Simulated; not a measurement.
## Run report: HfNH5SO2, molecular dynamics (part 1 of 4)

HfNH5SO2, computed with RHF/def2-SVP.

It belongs to a series of runs on one base structure; here: dynamics from the highest image of the converged band. Figures and captions count atoms from 1; the log counts them from 0 in places.

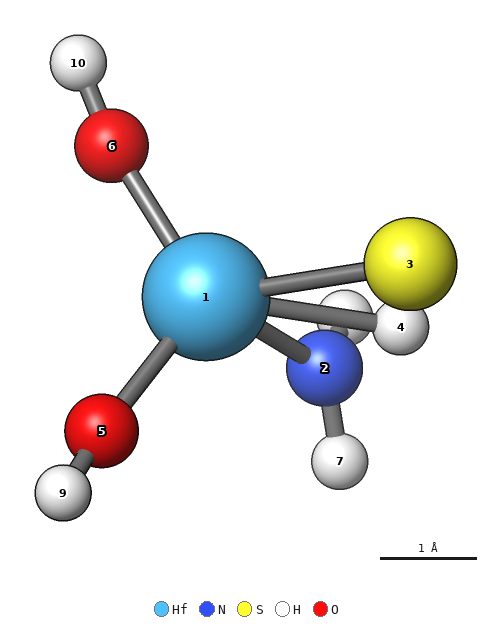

The starting structure (ball-and-stick view, seen at a tilt; atoms are numbered from 1 in the order of the input). Sticks mark near contacts. Bond lengths as drawn: Hf–N 2.18 Å, Hf–O 1.94 Å, Hf–S 2.37 Å, H–Hf 2.14 Å, H–N 1.01 Å and H–O 0.94 Å.

**Key numbers**

| quantity | value |
| --- | --- |
| outcome | finished |
| mean temperature over the second half | 1092 K |
| trajectory | 200 steps, 100 fs |
| ensemble | nve |
| temperature in the input | 300.0 K |
| time step | 0.5 fs |
| potential energy (last step) | −17741.8657 eV |
| mean-field energy (last step) | −17741.8657 eV |
| largest force (length of the vector) (last step) | 3.190 eV/Å |
| hardware | 2 threads of Arm Neoverse V2, 24 GiB of memory available, shared host |
| wall time | 4.8 min (CPU time 9.2 min) |
| peak memory | 0.25 GiB |

**Notes**

So short a trajectory is not equilibrated.

**Input file**
```yaml
crystal:
  periodic: [false, false, false]
  atoms:
    - { symbol: Hf, position_ang: [-0.390551, -0.308837, -0.342992] }
    - { symbol: "N", position_ang: [1.042868, 0.770488, 0.889025] }
    - { symbol: S, position_ang: [1.342364, -1.92356, -0.269374] }
    - { symbol: H, position_ang: [1.550395, -0.477023, 0.534842] }
    - { symbol: O, position_ang: [-0.689785, 0.582356, -2.03711] }
    - { symbol: O, position_ang: [-2.011776, -0.715084, 0.637163] }
    - { symbol: H, position_ang: [1.641338, 1.504119, 0.546062] }
    - { symbol: H, position_ang: [0.976991, 0.851907, 1.890535] }
    - { symbol: H, position_ang: [-0.735589, 0.83696, -2.940095] }
    - { symbol: H, position_ang: [-2.726253, -1.121329, 1.091944] }
basis:
  gaussian: { orbitals: def2-SVP }
hamiltonian:
  xc: hf
md:
  timestep: 0.5
  n_steps: 200
  ensemble: nve
  temperature: 300.0
  initial_velocities: maxwell_boltzmann
  seed: 7160
```

Run as:
```bash
dft run input.yaml --threads 2 --pin off --max-ram 3072MiB --backend cpu --events-out ev --progress --plain --runs-dir out
```

**Output**
```
Engine: dft, aarch64-unknown-linux-gnu
Functional definition: HF
  exchange = exact_x
  correlation = 0
1227 factors; integrals over basis functions are off by at most 4.2e-4 eV
mean field evaluation 1: about -17734.3253 eV, gradient 5.8e1 eV
mean field evaluation 2: about -17734.4288 eV, gradient 5.8e1 eV
mean field evaluation 4: about -17741.1051 eV, gradient 3.5e0 eV
mean field evaluation 8: about -17741.1737 eV, gradient 3.1e-1 eV
mean field -17741.17416598 eV, -651.9761252001 hartree, gradient 2.5e-5 eV, S^2 0.000000; 0 other end points of the search recorded, 0 dependent functions left out
the calculation of the forces begins
reference -17741.17416598 eV, -651.9761252001 hartree; 28, 28 occupied and 89, 89 virtual orbitals, 1227 factors
md step     0: t =     0.00 fs  T =   300.0 K  F+E_penalty+E_count = -17741.17416598 eV  E_kin = 0.310224 eV  conserved = -17740.86394199 eV  (37 SCF iters)
these checks for a lower state are left out or cut short: starts, cluster_reference, orbital_swaps, neighbouring_geometries, increment
1227 factors; integrals over basis functions are off by at most 3.7e-4 eV
mean field evaluation 16: about -17740.9633 eV, gradient 5.7e0 eV
mean field -17741.16282682 eV, -651.9757084937 hartree, gradient 1.0e-5 eV, S^2 0.000000; 0 other end points of the search recorded, 0 dependent functions left out
the calculation of the forces begins
reference -17741.16282682 eV, -651.9757084937 hartree; 28, 28 occupied and 89, 89 virtual orbitals, 1227 factors
md step     1: t =     0.50 fs  T =   289.3 K  F+E_penalty+E_count = -17741.16282682 eV  E_kin = 0.299145 eV  conserved = -17740.86368200 eV  (41 SCF iters)
[... from here on the SCF iterations and repeated set-up lines of each step are left out, up to the last step ...]
md step     2: t =     1.00 fs  T =   262.1 K  F+E_penalty+E_count = -17741.13381008 eV  E_kin = 0.271036 eV  conserved = -17740.86277390 eV  (41 SCF iters)
md step     3: t =     1.50 fs  T =   231.8 K  F+E_penalty+E_count = -17741.10143339 eV  E_kin = 0.239729 eV  conserved = -17740.86170489 eV  (41 SCF iters)
md step     4: t =     2.00 fs  T =   213.7 K  F+E_penalty+E_count = -17741.08216160 eV  E_kin = 0.220995 eV  conserved = -17740.86116655 eV  (40 SCF iters)
md step     5: t =     2.50 fs  T =   215.4 K  F+E_penalty+E_count = -17741.08423948 eV  E_kin = 0.222719 eV  conserved = -17740.86152059 eV  (40 SCF iters)
md step     6: t =     3.00 fs  T =   232.0 K  F+E_penalty+E_count = -17741.10235315 eV  E_kin = 0.239874 eV  conserved = -17740.86247892 eV  (40 SCF iters)
md step     7: t =     3.50 fs  T =   249.9 K  F+E_penalty+E_count = -17741.12182265 eV  E_kin = 0.258437 eV  conserved = -17740.86338572 eV  (41 SCF iters)
md step     8: t =     4.00 fs  T =   255.9 K  F+E_penalty+E_count = -17741.12836944 eV  E_kin = 0.264616 eV  conserved = -17740.86375386 eV  (41 SCF iters)
md step     9: t =     4.50 fs  T =   243.9 K  F+E_penalty+E_count = -17741.11572233 eV  E_kin = 0.252220 eV  conserved = -17740.86350242 eV  (41 SCF iters)
md step    10: t =     5.00 fs  T =   217.0 K  F+E_penalty+E_count = -17741.08725053 eV  E_kin = 0.224409 eV  conserved = -17740.86284169 eV  (41 SCF iters)
md step    11: t =     5.50 fs  T =   184.6 K  F+E_penalty+E_count = -17741.05293407 eV  E_kin = 0.190850 eV  conserved = -17740.86208360 eV  (42 SCF iters)
md step    12: t =     6.00 fs  T =   157.6 K  F+E_penalty+E_count = -17741.02447131 eV  E_kin = 0.162943 eV  conserved = -17740.86152823 eV  (42 SCF iters)
md step    13: t =     6.50 fs  T =   144.2 K  F+E_penalty+E_count = -17741.01046229 eV  E_kin = 0.149069 eV  conserved = -17740.86139309 eV  (42 SCF iters)
md step    14: t =     7.00 fs  T =   146.2 K  F+E_penalty+E_count = -17741.01296065 eV  E_kin = 0.151225 eV  conserved = -17740.86173573 eV  (42 SCF iters)
md step    15: t =     7.50 fs  T =   158.8 K  F+E_penalty+E_count = -17741.02661425 eV  E_kin = 0.164205 eV  conserved = -17740.86240926 eV  (41 SCF iters)
md step    16: t =     8.00 fs  T =   172.0 K  F+E_penalty+E_count = -17741.04100580 eV  E_kin = 0.177892 eV  conserved = -17740.86311367 eV  (41 SCF iters)
md step    17: t =     8.50 fs  T =   175.8 K  F+E_penalty+E_count = -17741.04535907 eV  E_kin = 0.181832 eV  conserved = -17740.86352698 eV  (41 SCF iters)
md step    18: t =     9.00 fs  T =   164.5 K  F+E_penalty+E_count = -17741.03357715 eV  E_kin = 0.170139 eV  conserved = -17740.86343786 eV  (38 SCF iters)
md step    19: t =     9.50 fs  T =   139.9 K  F+E_penalty+E_count = -17741.00749235 eV  E_kin = 0.144653 eV  conserved = -17740.86283961 eV  (41 SCF iters)
md step    20: t =    10.00 fs  T =   111.0 K  F+E_penalty+E_count = -17740.97678292 eV  E_kin = 0.114793 eV  conserved = -17740.86199032 eV  (42 SCF iters)
md step    21: t =    10.50 fs  T =    90.3 K  F+E_penalty+E_count = -17740.95475067 eV  E_kin = 0.093387 eV  conserved = -17740.86136385 eV  (42 SCF iters)
md step    22: t =    11.00 fs  T =    86.7 K  F+E_penalty+E_count = -17740.95103273 eV  E_kin = 0.089664 eV  conserved = -17740.86136897 eV  (41 SCF iters)
md step    23: t =    11.50 fs  T =   100.2 K  F+E_penalty+E_count = -17740.96556681 eV  E_kin = 0.103575 eV  conserved = -17740.86199139 eV  (42 SCF iters)
md step    24: t =    12.00 fs  T =   121.9 K  F+E_penalty+E_count = -17740.98885770 eV  E_kin = 0.126076 eV  conserved = -17740.86278181 eV  (42 SCF iters)
md step    25: t =    12.50 fs  T =   140.6 K  F+E_penalty+E_count = -17741.00861890 eV  E_kin = 0.145371 eV  conserved = -17740.86324773 eV  (41 SCF iters)
md step    26: t =    13.00 fs  T =   149.0 K  F+E_penalty+E_count = -17741.01725646 eV  E_kin = 0.154065 eV  conserved = -17740.86319145 eV  (41 SCF iters)
md step    27: t =    13.50 fs  T =   147.4 K  F+E_penalty+E_count = -17741.01516864 eV  E_kin = 0.152449 eV  conserved = -17740.86272003 eV  (41 SCF iters)
md step    28: t =    14.00 fs  T =   142.4 K  F+E_penalty+E_count = -17741.00938176 eV  E_kin = 0.147302 eV  conserved = -17740.86207999 eV  (41 SCF iters)
md step    29: t =    14.50 fs  T =   143.4 K  F+E_penalty+E_count = -17741.00980243 eV  E_kin = 0.148274 eV  conserved = -17740.86152810 eV  (41 SCF iters)
md step    30: t =    15.00 fs  T =   158.5 K  F+E_penalty+E_count = -17741.02515318 eV  E_kin = 0.163886 eV  conserved = -17740.86126691 eV  (40 SCF iters)
md step    31: t =    15.50 fs  T =   191.8 K  F+E_penalty+E_count = -17741.05975404 eV  E_kin = 0.198354 eV  conserved = -17740.86140020 eV  (40 SCF iters)
md step    32: t =    16.00 fs  T =   241.7 K  F+E_penalty+E_count = -17741.11189894 eV  E_kin = 0.249985 eV  conserved = -17740.86191438 eV  (38 SCF iters)
md step    33: t =    16.50 fs  T =   301.1 K  F+E_penalty+E_count = -17741.17411315 eV  E_kin = 0.311407 eV  conserved = -17740.86270654 eV  (38 SCF iters)
md step    34: t =    17.00 fs  T =   359.0 K  F+E_penalty+E_count = -17741.23486976 eV  E_kin = 0.371249 eV  conserved = -17740.86362075 eV  (38 SCF iters)
md step    35: t =    17.50 fs  T =   403.1 K  F+E_penalty+E_count = -17741.28124752 eV  E_kin = 0.416825 eV  conserved = -17740.86442277 eV  (38 SCF iters)
md step    36: t =    18.00 fs  T =   423.6 K  F+E_penalty+E_count = -17741.30276232 eV  E_kin = 0.437991 eV  conserved = -17740.86477089 eV  (38 SCF iters)
md step    37: t =    18.50 fs  T =   417.9 K  F+E_penalty+E_count = -17741.29647897 eV  E_kin = 0.432130 eV  conserved = -17740.86434878 eV  (37 SCF iters)
md step    38: t =    19.00 fs  T =   394.6 K  F+E_penalty+E_count = -17741.27125958 eV  E_kin = 0.408098 eV  conserved = -17740.86316198 eV  (39 SCF iters)
md step    39: t =    19.50 fs  T =   372.6 K  F+E_penalty+E_count = -17741.24698161 eV  E_kin = 0.385275 eV  conserved = -17740.86170676 eV  (38 SCF iters)
md step    40: t =    20.00 fs  T =   373.2 K  F+E_penalty+E_count = -17741.24666059 eV  E_kin = 0.385917 eV  conserved = -17740.86074361 eV  (38 SCF iters)
md step    41: t =    20.50 fs  T =   410.2 K  F+E_penalty+E_count = -17741.28502499 eV  E_kin = 0.424202 eV  conserved = -17740.86082284 eV  (39 SCF iters)
md step    42: t =    21.00 fs  T =   482.1 K  F+E_penalty+E_count = -17741.36051438 eV  E_kin = 0.498574 eV  conserved = -17740.86193993 eV  (38 SCF iters)
md step    43: t =    21.50 fs  T =   572.7 K  F+E_penalty+E_count = -17741.45570348 eV  E_kin = 0.592173 eV  conserved = -17740.86353040 eV  (38 SCF iters)
md step    44: t =    22.00 fs  T =   658.7 K  F+E_penalty+E_count = -17741.54596891 eV  E_kin = 0.681149 eV  conserved = -17740.86482025 eV  (38 SCF iters)
md step    45: t =    22.50 fs  T =   721.3 K  F+E_penalty+E_count = -17741.61113202 eV  E_kin = 0.745840 eV  conserved = -17740.86529154 eV  (39 SCF iters)
md step    46: t =    23.00 fs  T =   752.8 K  F+E_penalty+E_count = -17741.64333014 eV  E_kin = 0.778420 eV  conserved = -17740.86490994 eV  (39 SCF iters)
md step    47: t =    23.50 fs  T =   757.9 K  F+E_penalty+E_count = -17741.64774950 eV  E_kin = 0.783734 eV  conserved = -17740.86401548 eV  (40 SCF iters)
md step    48: t =    24.00 fs  T =   749.0 K  F+E_penalty+E_count = -17741.63763560 eV  E_kin = 0.774566 eV  conserved = -17740.86306951 eV  (40 SCF iters)
md step    49: t =    24.50 fs  T =   739.6 K  F+E_penalty+E_count = -17741.62728401 eV  E_kin = 0.764843 eV  conserved = -17740.86244093 eV  (40 SCF iters)
md step    50: t =    25.00 fs  T =   738.8 K  F+E_penalty+E_count = -17741.62631410 eV  E_kin = 0.764022 eV  conserved = -17740.86229215 eV  (40 SCF iters)
md step    51: t =    25.50 fs  T =   749.0 K  F+E_penalty+E_count = -17741.63712022 eV  E_kin = 0.774575 eV  conserved = -17740.86254497 eV  (40 SCF iters)
md step    52: t =    26.00 fs  T =   767.0 K  F+E_penalty+E_count = -17741.65609707 eV  E_kin = 0.793181 eV  conserved = -17740.86291601 eV  (40 SCF iters)
md step    53: t =    26.50 fs  T =   788.1 K  F+E_penalty+E_count = -17741.67801950 eV  E_kin = 0.814976 eV  conserved = -17740.86304391 eV  (40 SCF iters)
md step    54: t =    27.00 fs  T =   811.1 K  F+E_penalty+E_count = -17741.70148938 eV  E_kin = 0.838779 eV  conserved = -17740.86271036 eV  (40 SCF iters)
md step    55: t =    27.50 fs  T =   841.3 K  F+E_penalty+E_count = -17741.73200877 eV  E_kin = 0.869941 eV  conserved = -17740.86206766 eV  (40 SCF iters)
md step    56: t =    28.00 fs  T =   887.5 K  F+E_penalty+E_count = -17741.77938013 eV  E_kin = 0.917719 eV  conserved = -17740.86166128 eV  (38 SCF iters)
md step    57: t =    28.50 fs  T =   954.8 K  F+E_penalty+E_count = -17741.84944068 eV  E_kin = 0.987376 eV  conserved = -17740.86206424 eV  (40 SCF iters)
md step    58: t =    29.00 fs  T =  1037.0 K  F+E_penalty+E_count = -17741.93568197 eV  E_kin = 1.072331 eV  conserved = -17740.86335121 eV  (40 SCF iters)
md step    59: t =    29.50 fs  T =  1115.3 K  F+E_penalty+E_count = -17742.01829361 eV  E_kin = 1.153333 eV  conserved = -17740.86496051 eV  (40 SCF iters)
md step    60: t =    30.00 fs  T =  1166.8 K  F+E_penalty+E_count = -17742.07261004 eV  E_kin = 1.206536 eV  conserved = -17740.86607445 eV  (39 SCF iters)
md step    61: t =    30.50 fs  T =  1175.4 K  F+E_penalty+E_count = -17742.08156485 eV  E_kin = 1.215488 eV  conserved = -17740.86607646 eV  (39 SCF iters)
md step    62: t =    31.00 fs  T =  1141.5 K  F+E_penalty+E_count = -17742.04519741 eV  E_kin = 1.180386 eV  conserved = -17740.86481188 eV  (40 SCF iters)
md step    63: t =    31.50 fs  T =  1083.3 K  F+E_penalty+E_count = -17741.98291592 eV  E_kin = 1.120202 eV  conserved = -17740.86271397 eV  (40 SCF iters)
md step    64: t =    32.00 fs  T =  1030.8 K  F+E_penalty+E_count = -17741.92662847 eV  E_kin = 1.065881 eV  conserved = -17740.86074727 eV  (40 SCF iters)
md step    65: t =    32.50 fs  T =  1011.7 K  F+E_penalty+E_count = -17741.90608499 eV  E_kin = 1.046140 eV  conserved = -17740.85994505 eV  (41 SCF iters)
md step    66: t =    33.00 fs  T =  1037.4 K  F+E_penalty+E_count = -17741.93350709 eV  E_kin = 1.072794 eV  conserved = -17740.86071273 eV  (41 SCF iters)
md step    67: t =    33.50 fs  T =  1097.5 K  F+E_penalty+E_count = -17741.99747072 eV  E_kin = 1.134922 eV  conserved = -17740.86254835 eV  (39 SCF iters)
md step    68: t =    34.00 fs  T =  1165.8 K  F+E_penalty+E_count = -17742.07005412 eV  E_kin = 1.205580 eV  conserved = -17740.86447419 eV  (40 SCF iters)
md step    69: t =    34.50 fs  T =  1214.3 K  F+E_penalty+E_count = -17742.12135837 eV  E_kin = 1.255679 eV  conserved = -17740.86567938 eV  (40 SCF iters)
md step    70: t =    35.00 fs  T =  1224.6 K  F+E_penalty+E_count = -17742.13215428 eV  E_kin = 1.266345 eV  conserved = -17740.86580920 eV  (39 SCF iters)
md step    71: t =    35.50 fs  T =  1194.3 K  F+E_penalty+E_count = -17742.09990585 eV  E_kin = 1.234996 eV  conserved = -17740.86490938 eV  (39 SCF iters)
md step    72: t =    36.00 fs  T =  1136.3 K  F+E_penalty+E_count = -17742.03835880 eV  E_kin = 1.175023 eV  conserved = -17740.86333581 eV  (39 SCF iters)
md step    73: t =    36.50 fs  T =  1073.5 K  F+E_penalty+E_count = -17741.97184418 eV  E_kin = 1.110115 eV  conserved = -17740.86172917 eV  (39 SCF iters)
md step    74: t =    37.00 fs  T =  1029.2 K  F+E_penalty+E_count = -17741.92513875 eV  E_kin = 1.064321 eV  conserved = -17740.86081726 eV  (41 SCF iters)
md step    75: t =    37.50 fs  T =  1016.7 K  F+E_penalty+E_count = -17741.91232073 eV  E_kin = 1.051355 eV  conserved = -17740.86096608 eV  (41 SCF iters)
md step    76: t =    38.00 fs  T =  1034.2 K  F+E_penalty+E_count = -17741.93131558 eV  E_kin = 1.069439 eV  conserved = -17740.86187674 eV  (38 SCF iters)
md step    77: t =    38.50 fs  T =  1068.9 K  F+E_penalty+E_count = -17741.96822342 eV  E_kin = 1.105362 eV  conserved = -17740.86286097 eV  (39 SCF iters)
md step    78: t =    39.00 fs  T =  1106.4 K  F+E_penalty+E_count = -17742.00754518 eV  E_kin = 1.144148 eV  conserved = -17740.86339676 eV  (39 SCF iters)
md step    79: t =    39.50 fs  T =  1138.2 K  F+E_penalty+E_count = -17742.04038199 eV  E_kin = 1.176992 eV  conserved = -17740.86339044 eV  (39 SCF iters)
md step    80: t =    40.00 fs  T =  1163.4 K  F+E_penalty+E_count = -17742.06620071 eV  E_kin = 1.203084 eV  conserved = -17740.86311672 eV  (39 SCF iters)
md step    81: t =    40.50 fs  T =  1185.5 K  F+E_penalty+E_count = -17742.08890140 eV  E_kin = 1.225922 eV  conserved = -17740.86297962 eV  (39 SCF iters)
md step    82: t =    41.00 fs  T =  1206.4 K  F+E_penalty+E_count = -17742.11077815 eV  E_kin = 1.247531 eV  conserved = -17740.86324704 eV  (39 SCF iters)
md step    83: t =    41.50 fs  T =  1223.0 K  F+E_penalty+E_count = -17742.12848858 eV  E_kin = 1.264631 eV  conserved = -17740.86385729 eV  (39 SCF iters)
md step    84: t =    42.00 fs  T =  1227.7 K  F+E_penalty+E_count = -17742.13397682 eV  E_kin = 1.269564 eV  conserved = -17740.86441275 eV  (38 SCF iters)
md step    85: t =    42.50 fs  T =  1214.5 K  F+E_penalty+E_count = -17742.12032626 eV  E_kin = 1.255898 eV  conserved = -17740.86442795 eV  (38 SCF iters)
md step    86: t =    43.00 fs  T =  1184.7 K  F+E_penalty+E_count = -17742.08877687 eV  E_kin = 1.225064 eV  conserved = -17740.86371267 eV  (38 SCF iters)
md step    87: t =    43.50 fs  T =  1149.5 K  F+E_penalty+E_count = -17742.05127964 eV  E_kin = 1.188679 eV  conserved = -17740.86260093 eV  (39 SCF iters)
md step    88: t =    44.00 fs  T =  1125.4 K  F+E_penalty+E_count = -17742.02544571 eV  E_kin = 1.163708 eV  conserved = -17740.86173797 eV  (39 SCF iters)
md step    89: t =    44.50 fs  T =  1125.2 K  F+E_penalty+E_count = -17742.02506688 eV  E_kin = 1.163514 eV  conserved = -17740.86155338 eV  (39 SCF iters)
md step    90: t =    45.00 fs  T =  1152.3 K  F+E_penalty+E_count = -17742.05354587 eV  E_kin = 1.191532 eV  conserved = -17740.86201400 eV  (39 SCF iters)
md step    91: t =    45.50 fs  T =  1200.0 K  F+E_penalty+E_count = -17742.10378612 eV  E_kin = 1.240904 eV  conserved = -17740.86288248 eV  (39 SCF iters)
md step    92: t =    46.00 fs  T =  1254.8 K  F+E_penalty+E_count = -17742.16145956 eV  E_kin = 1.297521 eV  conserved = -17740.86393870 eV  (40 SCF iters)
md step    93: t =    46.50 fs  T =  1299.6 K  F+E_penalty+E_count = -17742.20877834 eV  E_kin = 1.343910 eV  conserved = -17740.86486868 eV  (40 SCF iters)
md step    94: t =    47.00 fs  T =  1319.6 K  F+E_penalty+E_count = -17742.22981176 eV  E_kin = 1.364549 eV  conserved = -17740.86526263 eV  (40 SCF iters)
md step    95: t =    47.50 fs  T =  1307.5 K  F+E_penalty+E_count = -17742.21694235 eV  E_kin = 1.352039 eV  conserved = -17740.86490375 eV  (40 SCF iters)
md step    96: t =    48.00 fs  T =  1267.2 K  F+E_penalty+E_count = -17742.17436004 eV  E_kin = 1.310415 eV  conserved = -17740.86394503 eV  (39 SCF iters)
md step    97: t =    48.50 fs  T =  1211.9 K  F+E_penalty+E_count = -17742.11599410 eV  E_kin = 1.253226 eV  conserved = -17740.86276813 eV  (40 SCF iters)
md step    98: t =    49.00 fs  T =  1158.5 K  F+E_penalty+E_count = -17742.05976451 eV  E_kin = 1.198024 eV  conserved = -17740.86174085 eV  (42 SCF iters)
md step    99: t =    49.50 fs  T =  1122.4 K  F+E_penalty+E_count = -17742.02172285 eV  E_kin = 1.160624 eV  conserved = -17740.86109849 eV  (42 SCF iters)
md step   100: t =    50.00 fs  T =  1113.2 K  F+E_penalty+E_count = -17742.01207759 eV  E_kin = 1.151129 eV  conserved = -17740.86094832 eV  (42 SCF iters)
md step   101: t =    50.50 fs  T =  1133.4 K  F+E_penalty+E_count = -17742.03329087 eV  E_kin = 1.171997 eV  conserved = -17740.86129345 eV  (42 SCF iters)
md step   102: t =    51.00 fs  T =  1177.8 K  F+E_penalty+E_count = -17742.07996210 eV  E_kin = 1.217919 eV  conserved = -17740.86204303 eV  (40 SCF iters)
```
